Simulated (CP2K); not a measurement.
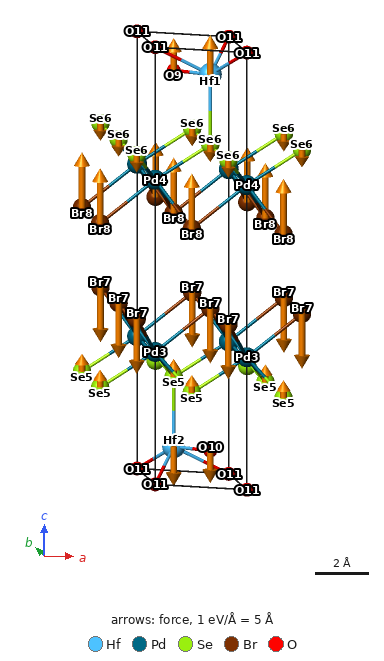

Starting geometry of a crystal of Hf2Pd2Se2Br2O3 (a generated structure, set up in P-3m1) with the computed forces as orange arrows. A ball-and-stick model of the cell of the calculation, seen slightly off an axis.

The run lets cell and atoms move.

All numbers below come from Kohn-Sham DFT of a periodic cell, LDA, GTH-PADE with UZH-DZVP basis in CP2K.

The input:
```
&GLOBAL
  PROJECT hf2pd2se2br2o3_vcrelax
  RUN_TYPE CELL_OPT
  PRINT_LEVEL LOW
&END GLOBAL
&FORCE_EVAL
  METHOD QS
  STRESS_TENSOR ANALYTICAL
  &DFT
    BASIS_SET_FILE_NAME BASIS_MOLOPT_UZH
    POTENTIAL_FILE_NAME GTH_POTENTIALS
    &MGRID
      CUTOFF 600
      REL_CUTOFF 60
      NGRIDS 4
    &END MGRID
    &QS
      METHOD GPW
      EPS_DEFAULT 1.0E-9
      EXTRAPOLATION USE_PREV_P
    &END QS
    &KPOINTS
      SCHEME MONKHORST-PACK 6 6 2
      GAMMA_CENTERED T
    &END KPOINTS
    &SCF
      SCF_GUESS ATOMIC
      EPS_SCF 1.0E-6
      MAX_SCF 100
      ADDED_MOS 40
      CHOLESKY OFF
      EPS_EIGVAL 1.0E-7
      &DIAGONALIZATION ON
        ALGORITHM STANDARD
      &END DIAGONALIZATION
      &MIXING ON
        METHOD BROYDEN_MIXING
        ALPHA 0.4
        BETA 1.5
        NBUFFER 8
      &END MIXING
      &SMEAR ON
        METHOD FERMI_DIRAC
        ELECTRONIC_TEMPERATURE [K] 580.226
      &END SMEAR
    &END SCF
    &XC
      &XC_FUNCTIONAL
        &LDA_X
        &END LDA_X
        &LDA_C_PW
        &END LDA_C_PW
      &END XC_FUNCTIONAL
    &END XC
    &PRINT
      &KPOINTS ON
      &END KPOINTS
      &MULLIKEN ON
        &EACH
          CELL_OPT 0
        &END EACH
        ADD_LAST NUMERIC
      &END MULLIKEN
      &MO ON
        ENERGIES T
        OCCUPATION_NUMBERS T
        &EACH
          QS_SCF 0
          CELL_OPT 0
        &END EACH
        ADD_LAST NUMERIC
      &END MO
    &END PRINT
  &END DFT
  &SUBSYS
    &CELL
      A 3.7261300000 0.0000000000 0.0000000000
      B -1.8630600000 3.2269200000 0.0000000000
      C 0.0000000000 0.0000000000 17.0086700000
      PERIODIC XYZ
    &END CELL
    &COORD
      Hf  1.8630852973 1.0756292436 15.8835464795
      Hf  -0.0000152973 2.1512907564 1.1251235205
      Pd  0.0000000000 0.0000000000 5.1532868366
      Pd  0.0000000000 0.0000000000 11.8553831634
      Se  -0.0000152973 2.1512907564 3.8522936683
      Se  1.8630852973 1.0756292436 13.1563763317
      Br  1.8630852973 1.0756292436 6.7799960354
      Br  -0.0000152973 2.1512907564 10.2286739646
      O   -0.0000152973 2.1512907564 15.7651661363
      O   1.8630852973 1.0756292436 1.2435038637
      O   0.0000000000 0.0000000000 0.0000000000
    &END COORD
    &KIND Hf
      BASIS_SET DZVP-MOLOPT-PBE-GTH-q12
      POTENTIAL GTH-PADE-q12
    &END KIND
    &KIND Pd
      BASIS_SET DZVP-MOLOPT-PBE-GTH-q18
      POTENTIAL GTH-PADE-q18
    &END KIND
    &KIND Se
      BASIS_SET DZVP-MOLOPT-PBE-GTH-q6
      POTENTIAL GTH-PADE-q6
    &END KIND
    &KIND Br
      BASIS_SET DZVP-MOLOPT-PBE-GTH-q7
      POTENTIAL GTH-PADE-q7
    &END KIND
    &KIND O
      BASIS_SET DZVP-MOLOPT-PBE-GTH-q6
      POTENTIAL GTH-PADE-q6
    &END KIND
    &PRINT
      &ATOMIC_COORDINATES ON
      &END ATOMIC_COORDINATES
      &CELL ON
      &END CELL
    &END PRINT
  &END SUBSYS
  &PRINT
    &FORCES ON
    &END FORCES
    &STRESS_TENSOR ON
    &END STRESS_TENSOR
  &END PRINT
&END FORCE_EVAL
&MOTION
  &CELL_OPT
    OPTIMIZER BFGS
    MAX_ITER 40
    MAX_FORCE [eV*angstrom^-1] 0.03
    RMS_FORCE [eV*angstrom^-1] 0.03
    MAX_DR 1.0E-2
    RMS_DR 1.0E-2
    EXTERNAL_PRESSURE [bar] 0.0
    PRESSURE_TOLERANCE [bar] 500
    KEEP_SPACE_GROUP T
  &END CELL_OPT
  &PRINT
    &TRAJECTORY ON
    &END TRAJECTORY
    &CELL ON
    &END CELL
    &FORCES ON
    &END FORCES
    &STRESS ON
    &END STRESS
    &RESTART OFF
    &END RESTART
    &RESTART_HISTORY OFF
    &END RESTART_HISTORY
  &END PRINT
&END MOTION
```

Command:
```bash
OMP_NUM_THREADS=1 mpirun -n 6 cp2k.psmp -i hf2pd2se2br2o3_vcrelax.inp -o hf2pd2se2br2o3_vcrelax.out
```

> Is this structure relaxed? If not, where do the atoms go?

It isn't relaxed: the largest force vector, on Br atoms, is 0.43 eV/Å. Measured relative to the changing cell, the final displacements run against the starting forces (cosine between the two patterns −0.72). Over 40 geometry steps the energy falls by 85.4 meV per atom. The largest force component goes from 0.43 to 0.031 eV/Å. The largest moves relative to the cell, 0.30 Å, are those of Br7 and Br8. Br8 goes along −c. Largest moves by element: Br 0.30 Å, Pd 0.23 Å, O 0.13 Å, Hf 0.11 Å, Se 0.09 Å. Cell: a 3.726 → 3.499 Å (−6.1 %), b 3.726 → 3.502 Å (−6.0 %), c 17.009 → 16.661 Å (−2.0 %). Volume −13.5 %. Near-neighbour distances that change, for instance: Hf1–Hf1 3.726 → 3.499 Å, Hf1–O10 2.369 → 2.560 Å, Hf1–O9 2.155 → 2.024 Å, Pd3–Br7 2.697 → 2.605 Å. Among the angles between lasting bonds that change: Pd4–Se6–Pd4 95.6° → 90.5°, Se6–Pd4–Se6 95.6° → 90.5°, Pd4–Se6–Pd4 95.6° → 90.5°. Within 0.06 Å the space group is P-3m1 at the start and P-3m1 at the end; at a tighter tolerance small leftover displacements or strains of the cell lower it.

Limits of the set-up: layers or molecules are held without a dispersion correction, so their spacing is unreliable.

Timing: the LDA cell relaxation behind this (11 atoms in its input) took 20 min (wall time) on 6 MPI ranks of Arm Neoverse V1. The host was shared, so the time is rough.
